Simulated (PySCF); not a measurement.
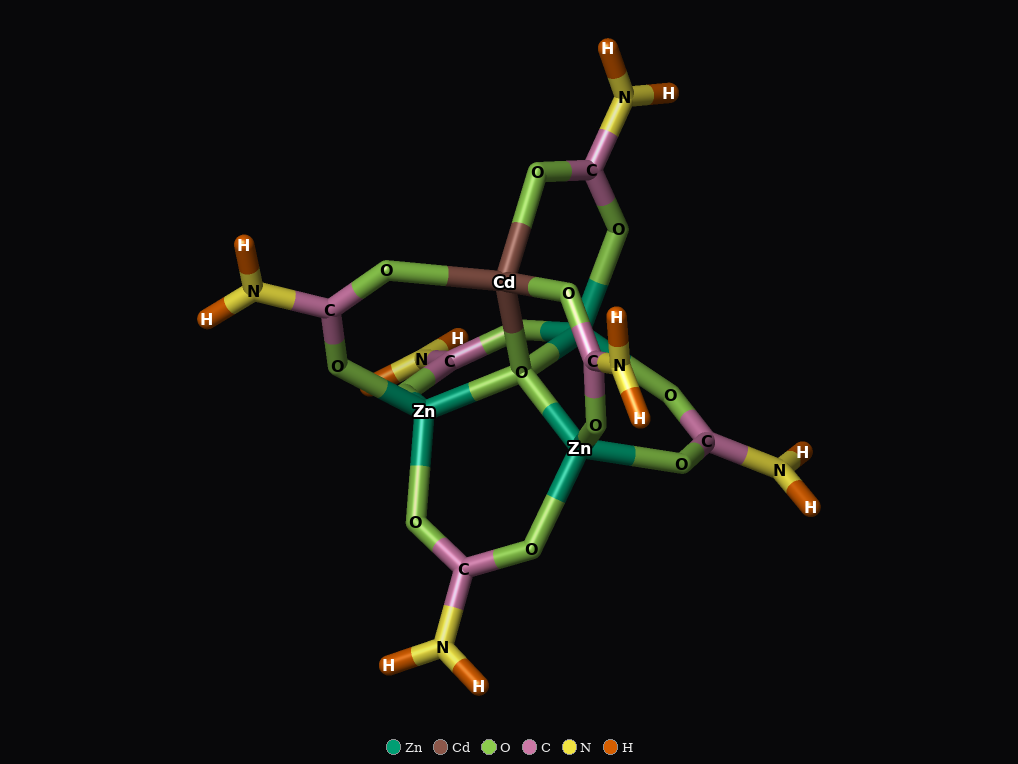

The geometry was computed by an optimisation with GFN2-xTB. No frequency run is at hand to confirm it as a minimum. Level of theory: LC-wPBE/def2-SVP, gas phase, core potentials on Cd (PySCF 2.14.0). Excitations: vertical, Tamm–Dancoff approximation.

### Estimate the dipole moment.

0.70 D.

### What is the HOMO–LUMO gap?

12.77 eV.

### Estimate the brightest of the 8 lowest singlets.

7.84 eV.

### Give the mean static polarisability at this level.

170.3 bohr³.

The geometry is semi-empirical. Around Cd, Zn such bond lengths and angles can be off by a tenth of an ångström or more and by several degrees, and values that hang on the shape move with them.

Time and hardware: the PySCF run behind this (41 atoms in its input) took 5.4 min on 4 threads of Arm Neoverse N1, with a peak memory of 3.4 GiB. The host was shared with other jobs.
